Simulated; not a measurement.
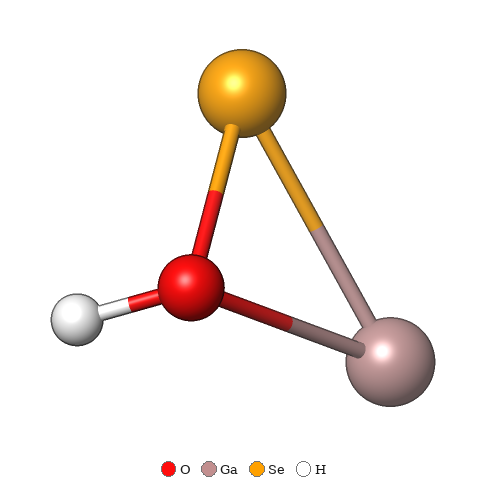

A ball-and-stick model of a molecule.

The geometry was computed by an optimisation with PBE0-D4/def2-TZVP. No frequency run is at hand to confirm it as a minimum.

What does the picture show?

Formula GaHOSe. The point group is C1. Coordination, clear cases only: 1 O trigonal pyramidal.

The parts below concern this one geometry. Atoms keep their numbers from picture to picture.

### Electronic properties

No frequency run is at hand to confirm it as a minimum. Properties computed with RKS PBE0-D4/def2-TZVPP.

> Give the HOMO energy (Kohn–Sham orbital) at this level.

−6.40 eV.

> What is the HOMO–LUMO gap?

4.63 eV.

### Dipole moment

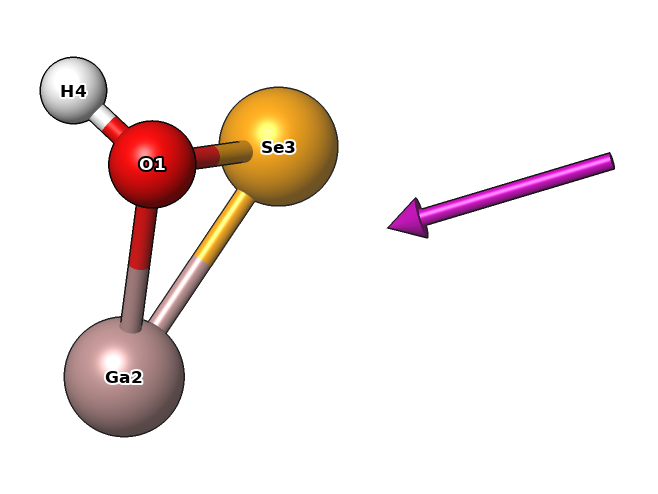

The arrow beside the molecule shows the direction of the dipole moment, from the negative to the positive end (its length means nothing). No frequency run is at hand to confirm it as a minimum. Method: RKS PBE0-D4/def2-TZVP.

> How large is the dipole moment?

1.84 D; it points from the side of Se3 to the side of Ga2 (the outermost atoms at the two ends).

### Charges

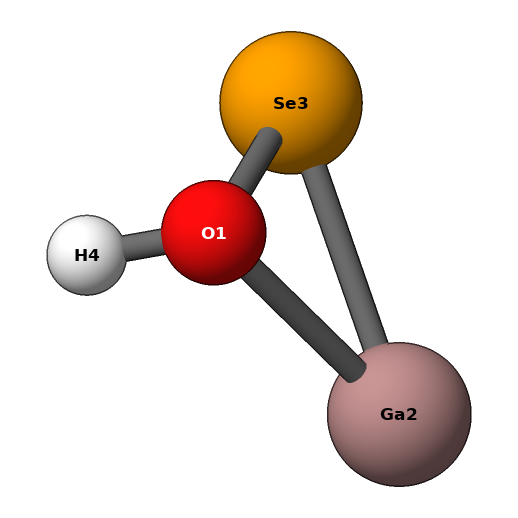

The questions are on Mulliken charges. No frequency run is at hand to confirm it as a minimum. Method: RKS PBE0-D4/def2-TZVP.

> Which atom carries the highest charge (most positive or least negative)?

H4 (0.34 e).

> And the lowest?

O1 (−0.48 e).

Give the Mulliken charges atom by atom.

```csv
atom,value (e)
O1,−0.48
Ga2,0.31
Se3,−0.18
H4,0.34
```

Mulliken values depend strongly on the basis set and can even reverse the polarity of a bond.

Wall times with 4 atoms in the input: PBE0-D4/def2-TZVPP, 3.1 s; PBE0-D4/def2-TZVP, 35 s. They ran on 2 threads of Arm Neoverse V1. Launch command: `dft run in.yaml --threads 2 --pin off --events-out ev --progress --plain --max-ram 4352MiB`. The times give a sense of scale, and aren't a controlled comparison. The hosts were shared with other jobs. The program was a development build.
